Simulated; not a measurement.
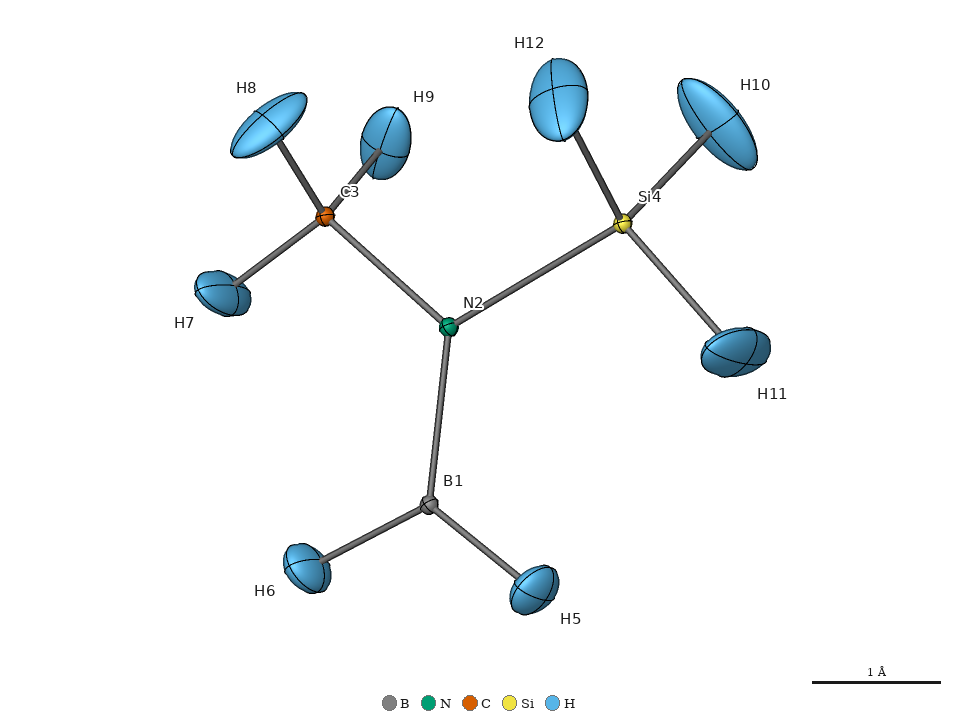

Displacement ellipsoids at the 50 % level, from the internal vibrations of the free molecule (harmonic, no overall translation or rotation; no half-axis is drawn under 0.075 Å). Vibrations computed with RKS PBE0-D4/def2-TZVP. Temperature: 100 K.

List U_eq and the three principal root-mean-square amplitudes for each kind of atom.

| atom | U_eq (Å²) | rms amplitudes (Å) |
| --- | --- | --- |
| B1 | 0.0018 | 0.036, 0.045, 0.046 |
| N2 | 0.0018 | 0.032, 0.036, 0.056 |
| C3 | 0.0014 | 0.032, 0.034, 0.046 |
| Si4 | 0.00044 | 0.014, 0.021, 0.026 |
| H5 | 0.0180 | 0.085, 0.143, 0.162 |
| H6 | 0.0190 | 0.089, 0.136, 0.175 |
| H7 | 0.0263 | 0.082, 0.124, 0.239 |
| H8, H9 | 0.0270 | 0.078, 0.129, 0.241 |
| H10, H12 | 0.0381 | 0.087, 0.155, 0.288 |
| H11 | 0.0365 | 0.087, 0.151, 0.281 |

Cost: the PBE0-D4/def2-TZVP vibrational analysis behind this (12 atoms in its input) needed 3.8 min (wall time) on 2 threads (processor not recorded). The program was a development build.
